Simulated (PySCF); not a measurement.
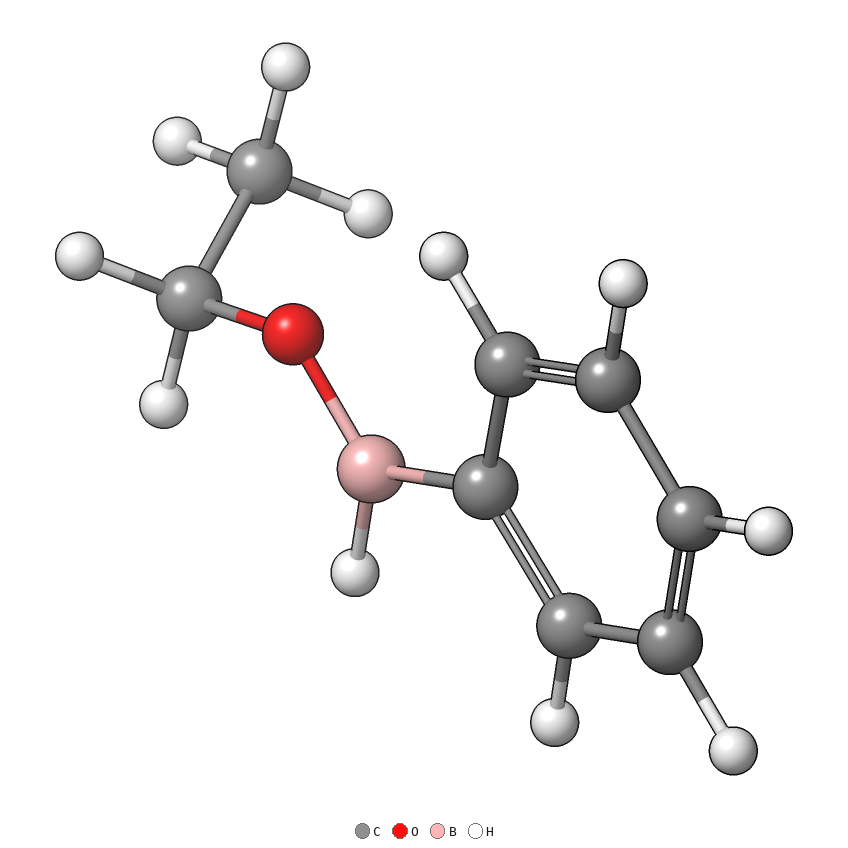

Rendered structure (ball-and-stick style).

The geometry was computed by an optimisation with GFN2-xTB. No frequency run is at hand to confirm it as a minimum.

Question: What is the molecular formula?

Answer: C8H11BO, 21 atoms: 8 carbon, 11 hydrogen, 1 boron and 1 oxygen.

Question: Name some functional groups or characteristic bonds that it holds.

Answer: Among them: B–H bond.

Question: Count the bonded pairs by element.

Answer: 10 C–H, 7 C–C, 1 C–O, 1 B–O, 1 C–B, 1 B–H.

More results for the same structure follow; atom numbers are the same in all pictures, views and colours differ.

## Geometry

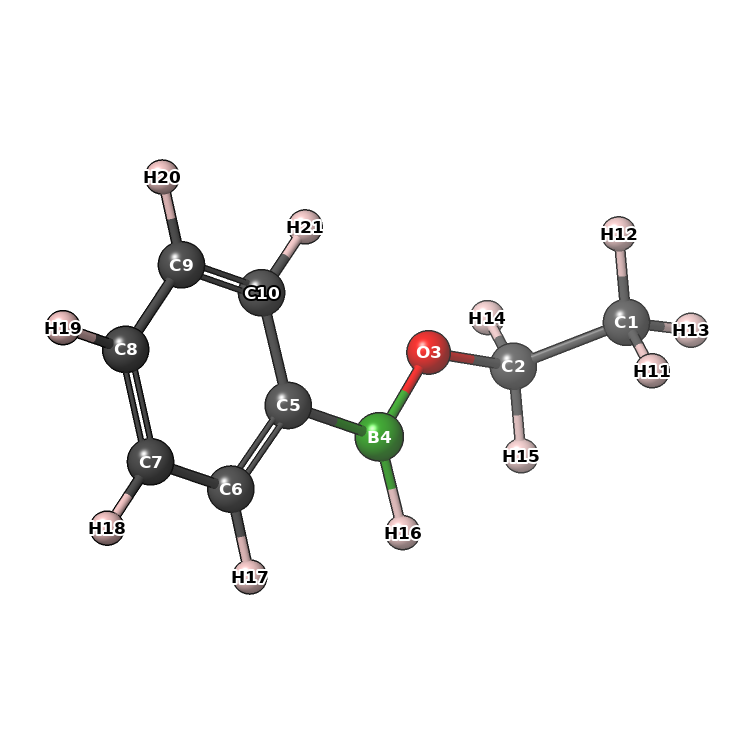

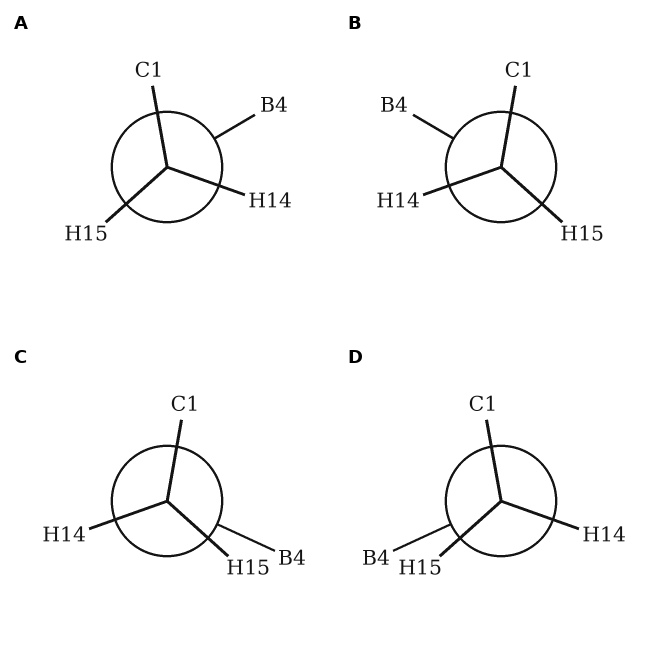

Depth is shown by fading: the farther an atom, the more it takes the colour of the background. Bonds that would overlap in a projection are set slightly apart. No frequency run is at hand to confirm it as a minimum.

Question: Which Newman projection shows the view along C2–O3, with C2 in front?

Answer: D. The torsion angle C1–C2–O3–B4 is −111°, anticlinal.

## NMR shielding

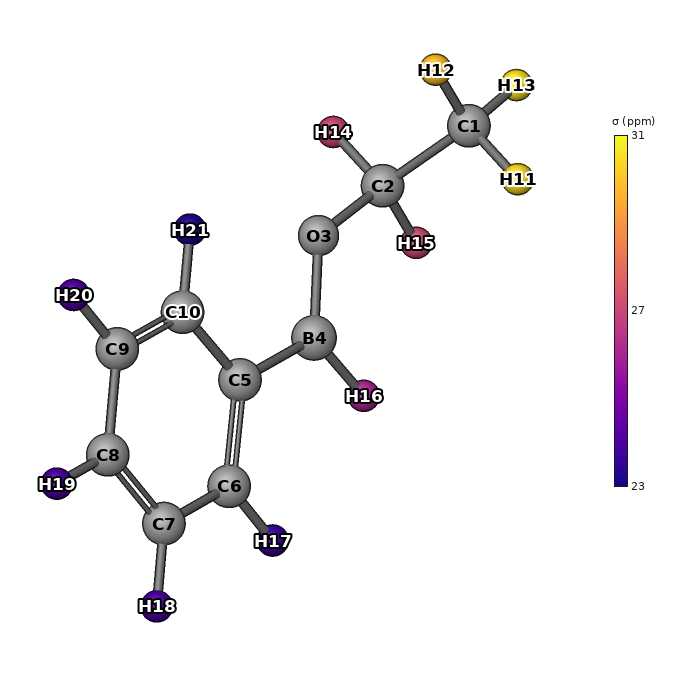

Atoms are coloured by their isotropic NMR shieldings (H only, the others grey). No frequency run is at hand to confirm it as a minimum. Method: GIAO PBE0/pcSseg-1 NMR shielding, non-relativistic, gas phase (PySCF 2.14.0).

Give the isotropic NMR shieldings of the H atoms atom by atom.

| atom | σ (ppm) |
| --- | --- |
| H11 | 30.39 |
| H12 | 29.88 |
| H13 | 30.55 |
| H14 | 27.01 |
| H15 | 27.23 |
| H16 | 26.13 |
| H17 | 23.71 |
| H18 | 24.04 |
| H19 | 23.97 |
| H20 | 24.04 |
| H21 | 23.31 |

## Electronic properties

No frequency run is at hand to confirm it as a minimum. Level of theory: PBE0/pcSseg-1, gas phase (PySCF 2.14.0).

What does the calculation give?

- dipole moment: 1.23 D
- HOMO energy (Kohn–Sham orbital): −7.20 eV
- LUMO energy (Kohn–Sham orbital): −1.03 eV
- HOMO–LUMO gap: 6.18 eV

## Quadrupole coupling

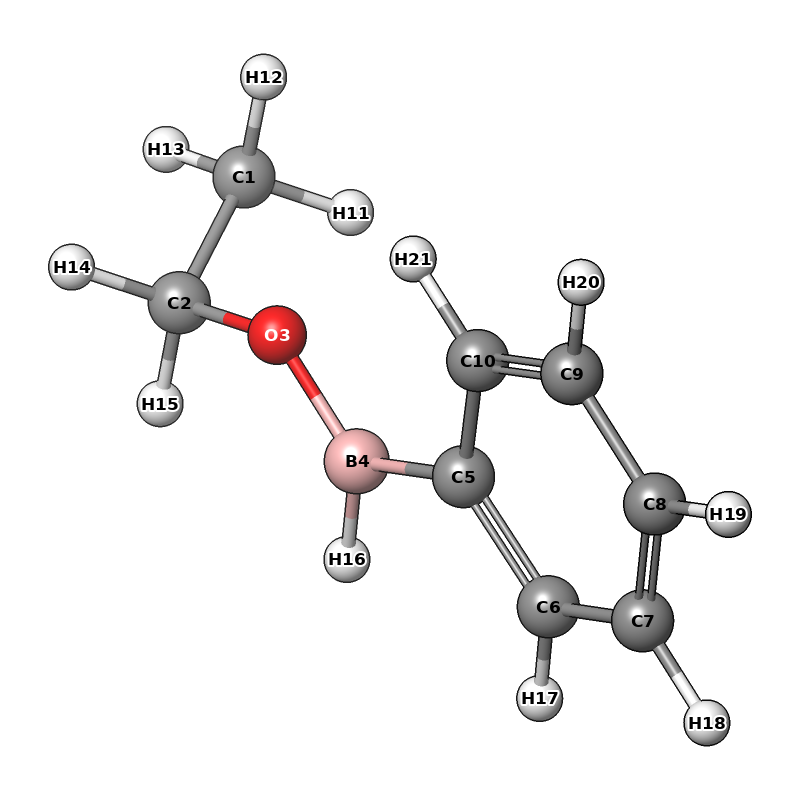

No frequency run is at hand to confirm it as a minimum. Electric field gradients from the ground-state density, PBE0/pcSseg-1 (PySCF 2.14.0), non-relativistic apart from any core potentials.

Give the largest field-gradient component, the quadrupole coupling constant and the asymmetry for 17O at O3 (Q = −25.6 mb), 11B at B4 (Q = 40.59 mb), 2H at H11 (Q = 2.86 mb), 2H at H12 (Q = 2.86 mb), 2H at H13 (Q = 2.86 mb), 2H at H14 (Q = 2.86 mb).

| atom | V_zz (a.u.) | e²qQ/h (MHz) | η |
| --- | --- | --- | --- |
| O3 | 1.452 | −8.73 | 0.29 |
| B4 | 0.424 | 4.05 | 0.32 |
| H11 | 0.313 | 0.211 | 0.03 |
| H12 | 0.314 | 0.211 | 0.02 |
| H13 | 0.317 | 0.213 | 0.03 |
| H14 | 0.287 | 0.193 | 0.06 |

The geometry is semi-empirical. Around B such bond lengths and angles can be off by a tenth of an ångström or more and by several degrees, and values that hang on the shape move with them.

The PBE0/pcSseg-1 NMR shielding run behind this (21 atoms in its input) took 42 s of wall time on one thread (processor not recorded).
